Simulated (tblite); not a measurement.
# Run report: BSiN2H7O2, geometry relaxation

The run: geometry relaxation of BSiN2H7O2, SMILES NB(N)O[SiH2]O. Method and program: GFN2-xTB geometry optimisation, gas phase (tblite 0.8.0).

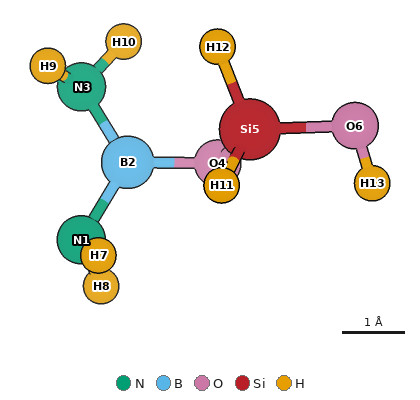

The input geometry (ball-and-stick view, seen at a tilt; atoms are numbered from 1 in the order of the input).

### Summary

- outcome: converged
- total energy: −563.5412 eV
- hardware: 1 CPU thread, shared host
- wall time: 0.84 s
- peak memory: 0.18 GiB

### Input file
```
{"job": {"xc": "GFN2-xTB", "basis": "xTB", "kind": "relax"}, "charge": 0, "multiplicity": 1}
N     -1.890800    -0.994800     0.173300
B     -1.001800     0.078000    -0.443200
N     -1.522100     1.482800    -0.628300
O      0.330900    -0.282100    -0.945100
Si     1.430500     0.006400     0.362500
O      3.022700    -0.344700    -0.170000
H     -1.401800    -1.383400     0.999900
H     -1.976900    -1.755400    -0.524400
H     -1.688000     1.882600     0.321000
H     -0.778900     2.053300    -1.070400
H      1.101800    -0.849000     1.505900
H      1.359800     1.418400     0.762300
H      3.010300    -1.311600    -0.361300
```

The first line tells a small driver script what to run in tblite; the rest is the geometry in Å.

Run as:
```bash
OMP_NUM_THREADS=1 python <driver script> task.json out
```

### Log
```
step      E/eV     max force
  0    -561.55420    3.288
  1    -562.02777    2.238
  2    -562.32807    1.871
  3    -562.38081    0.746
  4    -562.41812    0.633
  5    -562.44982    0.619
  6    -562.49639    0.886
  7    -562.53972    0.720
  8    -562.58019    0.688
  9    -562.61927    0.677
 10    -562.66482    0.564
 11    -562.70996    0.793
 12    -562.67283    2.378
 13    -562.77372    0.704
 14    -562.80120    0.543
 15    -562.84788    0.645
 16    -562.86204    0.418
 17    -562.87975    0.341
 18    -562.91023    0.612
 19    -562.92737    0.599
 20    -562.94198    0.381
 21    -562.95390    0.296
 22    -562.96472    0.355
 23    -562.97702    0.407
 24    -562.98737    0.432
 25    -563.00018    0.516
 26    -563.01905    0.508
 27    -563.04601    0.550
 28    -563.07277    0.477
 29    -563.10139    0.435
 30    -563.13431    0.589
 31    -563.17338    0.672
 32    -563.18608    1.010
 33    -563.23581    0.479
 34    -563.27153    0.551
 35    -563.30467    0.470
 36    -563.32308    0.464
 37    -563.35300    0.498
 38    -563.37287    0.595
 39    -563.38846    0.491
 40    -563.40146    0.433
 41    -563.40991    0.221
 42    -563.41842    0.196
 43    -563.42699    0.313
 44    -563.43607    0.324
 45    -563.44222    0.184
 46    -563.44516    0.151
 47    -563.44736    0.176
 48    -563.45109    0.180
 49    -563.45437    0.173
 50    -563.45769    0.169
 51    -563.46066    0.201
 52    -563.46401    0.230
 53    -563.46728    0.224
 54    -563.47024    0.169
 55    -563.47223    0.112
 56    -563.47331    0.081
 57    -563.47387    0.068
 58    -563.47447    0.089
 59    -563.47535    0.100
 60    -563.47686    0.138
 61    -563.47867    0.135
 62    -563.47987    0.074
 63    -563.48057    0.052
 64    -563.48111    0.067
 65    -563.48177    0.067
 66    -563.48285    0.088
 67    -563.48425    0.101
 68    -563.48550    0.310
 69    -563.48698    0.121
 70    -563.48833    0.123
 71    -563.48942    0.097
 72    -563.49058    0.080
 73    -563.49266    0.108
 74    -563.49389    0.120
 75    -563.49504    0.108
 76    -563.49583    0.084
 77    -563.49673    0.086
 78    -563.49782    0.143
 79    -563.49916    0.129
 80    -563.50011    0.156
 81    -563.50111    0.091
 82    -563.50177    0.047
 83    -563.50251    0.063
 84    -563.50298    0.075
 85    -563.50328    0.030
 86    -563.50340    0.041
 87    -563.50349    0.028
 88    -563.50360    0.028
 89    -563.50368    0.027
 90    -563.50384    0.033
 91    -563.50405    0.039
 92    -563.50424    0.028
 93    -563.50435    0.019
 94    -563.50441    0.017
 95    -563.50447    0.017
 96    -563.50454    0.019
 97    -563.50465    0.022
 98    -563.50481    0.023
 99    -563.50503    0.035
100    -563.50524    0.034
101    -563.50542    0.033
102    -563.50558    0.031
103    -563.50579    0.033
104    -563.50609    0.042
105    -563.50641    0.048
106    -563.50668    0.071
107    -563.50649    0.179
108    -563.50703    0.035
109    -563.50713    0.027
110    -563.50728    0.026
111    -563.50732    0.027
112    -563.50747    0.026
113    -563.50763    0.040
114    -563.50780    0.057
115    -563.50795    0.052
116    -563.50807    0.030
117    -563.50814    0.016
118    -563.50818    0.018
119    -563.50822    0.026
120    -563.50829    0.027
121    -563.50843    0.037
122    -563.50863    0.048
123    -563.50886    0.047
124    -563.50912    0.047
125    -563.50939    0.046
126    -563.50966    0.052
127    -563.50993    0.065
128    -563.51021    0.059
129    -563.51054    0.073
130    -563.51102    0.094
131    -563.51168    0.094
132    -563.51271    0.106
133    -563.51345    0.108
134    -563.51391    0.089
135    -563.51426    0.045
136    -563.51445    0.068
137    -563.51464    0.052
138    -563.51489    0.047
139    -563.51518    0.070
140    -563.51549    0.067
141    -563.51579    0.050
142    -563.51606    0.057
143    -563.51630    0.051
144    -563.51648    0.050
145    -563.51659    0.029
146    -563.51664    0.019
147    -563.51667    0.013
148    -563.51669    0.011
149    -563.51672    0.010
150    -563.51674    0.012
151    -563.51677    0.014
152    -563.51680    0.016
153    -563.51684    0.015
154    -563.51688    0.023
155    -563.51693    0.028
156    -563.51700    0.028
157    -563.51709    0.030
158    -563.51722    0.032
159    -563.51741    0.041
160    -563.51771    0.050
161    -563.51813    0.054
162    -563.51864    0.050
163    -563.51918    0.056
164    -563.51977    0.056
165    -563.52066    0.072
166    -563.52202    0.092
167    -563.51998    0.224
168    -563.52447    0.195
169    -563.52569    0.090
170    -563.52650    0.292
171    -563.52733    0.125
172    -563.52763    0.254
173    -563.52890    0.100
174    -563.52933    0.172
175    -563.53013    0.109
176    -563.53070    0.082
177    -563.53132    0.075
178    -563.53157    0.070
179    -563.53185    0.082
180    -563.53237    0.065
181    -563.53317    0.092
182    -563.53403    0.062
183    -563.53479    0.102
184    -563.53522    0.106
185    -563.53559    0.088
186    -563.53593    0.154
187    -563.53660    0.066
188    -563.53728    0.099
189    -563.53805    0.093
190    -563.53784    0.132
191    -563.53848    0.201
192    -563.53902    0.067
193    -563.53934    0.050
194    -563.53951    0.059
195    -563.53982    0.047
196    -563.54011    0.041
197    -563.54027    0.036
198    -563.54038    0.052
199    -563.54049    0.042
200    -563.54062    0.030
201    -563.54067    0.037
202    -563.54073    0.019
203    -563.54079    0.022
204    -563.54084    0.021
205    -563.54094    0.024
206    -563.54099    0.019
207    -563.54106    0.022
208    -563.54112    0.017
209    -563.54114    0.009
210    -563.54116    0.008
211    -563.54116    0.008
212    -563.54117    0.009
213    -563.54118    0.007
214    -563.54118    0.007
215    -563.54119    0.007
216    -563.54119    0.005
217    -563.54120    0.004
218    -563.54120    0.004
219    -563.54120    0.005
220    -563.54120    0.005
221    -563.54121    0.003
222    -563.54121    0.002
```

### Trajectory as extended XYZ (Å, eV, eV/Å), 12 frames, from step=0 to step=222
```
13
Properties=species:S:1:pos:R:3:forces:R:3 step=0 energy=-561.55420
N    -1.8908   -0.9948    0.1733    1.4690   0.4820  -0.5610
B    -1.0018    0.0780   -0.4432   -0.3460   0.1750  -0.9760
N    -1.5221    1.4828   -0.6283    2.0580  -1.2900   1.4490
O     0.3309   -0.2821   -0.9451   -0.4890   1.0890   3.0640
Si    1.4305    0.0064    0.3625    0.6930  -0.2720  -2.1670
O     3.0227   -0.3447   -0.1700   -2.5560  -0.9980   0.4910
H    -1.4018   -1.3834    0.9999   -0.5040   0.1280  -0.7440
H    -1.9769   -1.7554   -0.5244    0.0290   0.5200   0.7370
H    -1.6880    1.8826    0.3210   -0.3310  -0.3620  -1.2980
H    -0.7789    2.0533   -1.0704   -0.7650  -0.3480   0.2570
H     1.1018   -0.8490    1.5059    0.0230  -0.0710  -0.0830
H     1.3598    1.4184    0.7623    0.2190  -0.2370  -0.1610
H     3.0103   -1.3116   -0.3613    0.5000   1.1850  -0.0070
13
Properties=species:S:1:pos:R:3:forces:R:3 step=20 energy=-562.94198
N    -1.9371   -0.9139    0.1591    0.0190  -0.0020  -0.0060
B    -0.9949    0.1055   -0.3240   -0.0650  -0.0850  -0.3310
N    -1.4127    1.4165   -0.5244   -0.1000   0.0240   0.0790
O     0.3187   -0.2072   -0.5796    0.0800   0.0440   0.2150
Si    1.5692   -0.0312    0.4118    0.1160   0.0330   0.3610
O     2.9877   -0.4319   -0.2454    0.0080   0.0330  -0.1190
H    -1.5406   -1.3917    0.9596   -0.0140  -0.0390  -0.0050
H    -2.1465   -1.6362   -0.5171   -0.0570   0.0850  -0.0260
H    -2.3680    1.7033   -0.3952    0.1360   0.0560   0.0020
H    -0.7584    2.1585   -0.7148   -0.1880  -0.0810  -0.0900
H     1.2780   -0.8533    1.5996    0.1210   0.0040  -0.0190
H     1.7941    1.3712    0.7494    0.0370  -0.0140  -0.0190
H     3.2061   -1.2892   -0.5967   -0.0930  -0.0590  -0.0410
13
Properties=species:S:1:pos:R:3:forces:R:3 step=40 energy=-563.40146
N    -1.8018   -0.9926    0.0043    0.0670  -0.0220   0.2070
B    -0.9932    0.1571   -0.1036    0.3100  -0.1200  -0.0600
N    -1.5198    1.3028   -0.7404    0.2300   0.0590   0.0780
O     0.2804    0.0731    0.3506   -0.1970   0.2550  -0.0200
Si    1.8212    0.0612    0.7475   -0.0150  -0.1860  -0.2200
O     2.7459   -0.4293   -0.4984    0.1660  -0.0680  -0.0190
H    -1.5304   -1.7829    0.5531    0.0770  -0.1520  -0.0250
H    -2.6284   -1.1299   -0.5292   -0.4240  -0.0370  -0.0800
H    -2.5038    1.4138   -0.8822   -0.0480   0.0430  -0.1250
H    -0.9798    2.1270   -0.9311   -0.0300  -0.0280   0.0800
H     1.9460   -0.8644    1.8725   -0.0050  -0.0180   0.0690
H     2.3577    1.3908    0.9616   -0.0180   0.1490   0.0310
H     2.8016   -1.3261   -0.8225   -0.1130   0.1260   0.0840
13
Properties=species:S:1:pos:R:3:forces:R:3 step=60 energy=-563.47686
N    -1.8095   -1.0213    0.0065    0.0420  -0.0080  -0.0040
B    -0.9891    0.1207   -0.1369    0.0210   0.0190  -0.0180
N    -1.4896    1.3087   -0.7107   -0.0640   0.0300  -0.0160
O     0.2991    0.0535    0.2613    0.0200  -0.0290  -0.0070
Si    1.8187    0.0666    0.7356   -0.0620   0.0890   0.0850
O     2.8189   -0.4406   -0.4388    0.0810  -0.0120  -0.0500
H    -1.4452   -1.8623    0.4131   -0.0650  -0.0250  -0.0010
H    -2.7692   -1.0816   -0.2770    0.0390   0.0190   0.0200
H    -2.4230    1.4167   -1.0598   -0.0070  -0.0220   0.0290
H    -0.9280    2.1324   -0.8108    0.0510  -0.0050   0.0020
H     1.9079   -0.8311    1.8927   -0.0140   0.0230   0.0040
H     2.3029    1.4254    0.9681   -0.0400  -0.0680  -0.0180
H     2.7017   -1.2867   -0.8610   -0.0020  -0.0100  -0.0250
13
Properties=species:S:1:pos:R:3:forces:R:3 step=80 energy=-563.50011
N    -1.8204   -1.0342   -0.0067    0.1150  -0.0070   0.0210
B    -0.9457    0.0499   -0.2344   -0.0180  -0.0610   0.0540
N    -1.4379    1.3082   -0.6290   -0.1230  -0.0070  -0.0480
O     0.3895   -0.1406   -0.0920   -0.0350  -0.0280  -0.0160
Si    1.7669    0.0638    0.6875    0.0290  -0.0060   0.0640
O     2.9583   -0.4833   -0.2697    0.1050   0.1020   0.0550
H    -1.4840   -1.9064    0.3569   -0.0390  -0.0060  -0.0310
H    -2.8155   -0.9836   -0.0950   -0.0700   0.0000   0.0050
H    -2.4015    1.4862   -0.8408    0.0070   0.0270   0.0100
H    -0.8249    2.0664   -0.8524    0.0560   0.0880  -0.0200
H     1.7185   -0.7118    1.9292   -0.0110  -0.0390   0.0290
H     2.1062    1.4615    0.9267   -0.0050   0.0440  -0.0380
H     2.7861   -1.1756   -0.8981   -0.0140  -0.1070  -0.0870
13
Properties=species:S:1:pos:R:3:forces:R:3 step=100 energy=-563.50524
N    -1.8397   -1.0292    0.0148    0.0000  -0.0140  -0.0020
B    -0.9512    0.0385   -0.2314    0.0010  -0.0020  -0.0060
N    -1.4272    1.3038   -0.6332   -0.0130   0.0110  -0.0130
O     0.3846   -0.1778   -0.1052   -0.0080  -0.0090  -0.0230
Si    1.7601    0.0640    0.6728   -0.0110  -0.0010  -0.0070
O     2.9841   -0.4515   -0.2640   -0.0200  -0.0130  -0.0240
H    -1.5116   -1.9288    0.3127   -0.0090   0.0080   0.0020
H    -2.8357   -0.9726   -0.0803    0.0080   0.0160  -0.0030
H    -2.3945    1.5193   -0.7851    0.0150  -0.0120   0.0010
H    -0.8045    2.0571   -0.8579   -0.0010  -0.0110   0.0250
H     1.7053   -0.7095    1.9169    0.0220  -0.0020   0.0190
H     2.0630    1.4761    0.8793    0.0090   0.0110   0.0030
H     2.8629   -1.1891   -0.8572    0.0080   0.0170   0.0280
13
Properties=species:S:1:pos:R:3:forces:R:3 step=121 energy=-563.50843
N    -1.8788   -1.0357   -0.0120   -0.0060   0.0000   0.0030
B    -0.9621    0.0150   -0.2265   -0.0160   0.0070  -0.0060
N    -1.4113    1.2962   -0.6109    0.0150  -0.0270   0.0210
O     0.3661   -0.2334   -0.0836    0.0040  -0.0020   0.0050
Si    1.7559    0.0770    0.6436   -0.0020   0.0090   0.0040
O     2.9818   -0.3934   -0.3119    0.0000  -0.0100  -0.0070
H    -1.5821   -1.9462    0.2851   -0.0080   0.0070  -0.0070
H    -2.8730   -0.9395   -0.0968    0.0160  -0.0060  -0.0100
H    -2.3740    1.5244   -0.7713    0.0110   0.0180  -0.0030
H    -0.7757    2.0515   -0.7872   -0.0130  -0.0130   0.0000
H     1.7648   -0.6811    1.8987   -0.0030   0.0020   0.0170
H     2.0274    1.4991    0.8173    0.0030   0.0120  -0.0070
H     2.9565   -1.2334   -0.7623   -0.0010   0.0020  -0.0100
13
Properties=species:S:1:pos:R:3:forces:R:3 step=141 energy=-563.51579
N    -1.9362   -1.0711   -0.0932    0.0100   0.0100   0.0090
B    -0.9698   -0.0449   -0.1529    0.0070  -0.0250  -0.0430
N    -1.3374    1.2711   -0.5060   -0.0060   0.0130  -0.0010
O     0.3269   -0.3560    0.1061    0.0000   0.0040   0.0060
Si    1.7584    0.1294    0.6348   -0.0010   0.0130  -0.0150
O     2.9261   -0.3876   -0.3696    0.0130  -0.0200  -0.0070
H    -1.7068   -2.0053    0.1912   -0.0200   0.0340  -0.0190
H    -2.9100   -0.9256   -0.2801    0.0060  -0.0300   0.0130
H    -2.2695    1.5419   -0.7579    0.0310   0.0140   0.0100
H    -0.6563    2.0010   -0.6061   -0.0410  -0.0260   0.0090
H     1.8977   -0.4654    1.9653    0.0140  -0.0040   0.0110
H     1.9680    1.5729    0.6049    0.0060   0.0130   0.0060
H     2.9045   -1.2599   -0.7543   -0.0190   0.0060   0.0210
13
Properties=species:S:1:pos:R:3:forces:R:3 step=161 energy=-563.51813
N    -1.9188   -1.0798   -0.1051   -0.0030   0.0220  -0.0180
B    -0.9612   -0.0457   -0.1675    0.0180   0.0190  -0.0050
N    -1.3482    1.2741   -0.4865    0.0010  -0.0190   0.0110
O     0.3457   -0.3446    0.0644   -0.0130   0.0090   0.0150
Si    1.7663    0.1473    0.6219   -0.0280  -0.0180  -0.0130
O     2.9449   -0.4458   -0.3292   -0.0510  -0.0130   0.0110
H    -1.6820   -2.0231    0.1361    0.0260  -0.0020  -0.0010
H    -2.8936   -0.9433   -0.2937    0.0000  -0.0020   0.0080
H    -2.2867    1.5550   -0.6994    0.0080  -0.0230   0.0090
H    -0.6776    2.0155   -0.5574    0.0090   0.0060   0.0010
H     1.8764   -0.3907    1.9811   -0.0060   0.0110  -0.0140
H     1.9853    1.5883    0.5452    0.0150   0.0050  -0.0040
H     2.8450   -1.3068   -0.7276    0.0240   0.0050   0.0000
13
Properties=species:S:1:pos:R:3:forces:R:3 step=181 energy=-563.53317
N    -1.8697   -1.1107   -0.3375   -0.0030   0.0330   0.0230
B    -0.9631   -0.0445   -0.1622   -0.0260   0.0630  -0.0360
N    -1.4105    1.2959   -0.1811    0.0320  -0.0800   0.0320
O     0.3540   -0.3429    0.0036   -0.0380   0.0150  -0.0220
Si    1.7803    0.2397    0.4478    0.0540  -0.0520   0.0060
O     2.9370   -0.7011   -0.2007   -0.0330   0.0020   0.0310
H    -1.5754   -2.0680   -0.3069    0.0030  -0.0160  -0.0040
H    -2.8596   -0.9931   -0.4383    0.0000   0.0030  -0.0150
H    -2.3594    1.5713   -0.3451   -0.0330  -0.0160   0.0020
H    -0.7812    2.0666   -0.0635    0.0270   0.0010  -0.0110
H     1.8155    0.1796    1.9138    0.0260   0.0310  -0.0240
H     2.1030    1.5555   -0.0994   -0.0090  -0.0360   0.0160
H     2.8248   -1.6478   -0.2484   -0.0010   0.0500   0.0010
13
Properties=species:S:1:pos:R:3:forces:R:3 step=201 energy=-563.54067
N    -1.8604   -1.0994   -0.4857    0.0090   0.0250   0.0120
B    -0.9602   -0.0620   -0.1676    0.0000   0.0000   0.0100
N    -1.4261    1.2491    0.0647    0.0110   0.0100   0.0070
O     0.3669   -0.3616   -0.0822   -0.0020   0.0010  -0.0070
Si    1.7895    0.2854    0.2886   -0.0020   0.0020  -0.0090
O     2.9376   -0.8226   -0.0096   -0.0090  -0.0130   0.0080
H    -1.5525   -2.0345   -0.6695    0.0160  -0.0330  -0.0020
H    -2.8515   -0.9762   -0.5660    0.0000   0.0120  -0.0080
H    -2.3900    1.5194    0.0169   -0.0010   0.0040  -0.0070
H    -0.8010    2.0015    0.2848   -0.0150  -0.0110   0.0020
H     1.7883    0.6567    1.7091    0.0040  -0.0020  -0.0080
H     2.1655    1.3884   -0.5907   -0.0110  -0.0110   0.0070
H     2.7896   -1.7438    0.1894    0.0000   0.0160  -0.0050
13
Properties=species:S:1:pos:R:3:forces:R:3 step=222 energy=-563.54121
N    -1.8536   -1.0960   -0.5012    0.0010  -0.0020   0.0000
B    -0.9603   -0.0618   -0.1557    0.0020   0.0000   0.0010
N    -1.4311    1.2446    0.0927    0.0000   0.0000   0.0000
O     0.3653   -0.3631   -0.0620    0.0010   0.0010   0.0000
Si    1.7935    0.2888    0.2757    0.0010   0.0000  -0.0020
O     2.9307   -0.8385    0.0100    0.0000   0.0010   0.0000
H    -1.5392   -2.0273   -0.6980   -0.0010   0.0010   0.0000
H    -2.8417   -0.9697   -0.6082   -0.0010   0.0010   0.0000
H    -2.3941    1.5156    0.0313   -0.0010   0.0000   0.0000
H    -0.8118    1.9923    0.3415    0.0000   0.0010   0.0000
H     1.8111    0.7106    1.6814   -0.0010   0.0000   0.0010
H     2.1610    1.3588   -0.6457   -0.0010  -0.0010   0.0000
H     2.7659   -1.7538    0.2204    0.0000  -0.0010   0.0000
```

Hardware used: one thread of AMD EPYC 9R14. The machine was shared with other jobs.
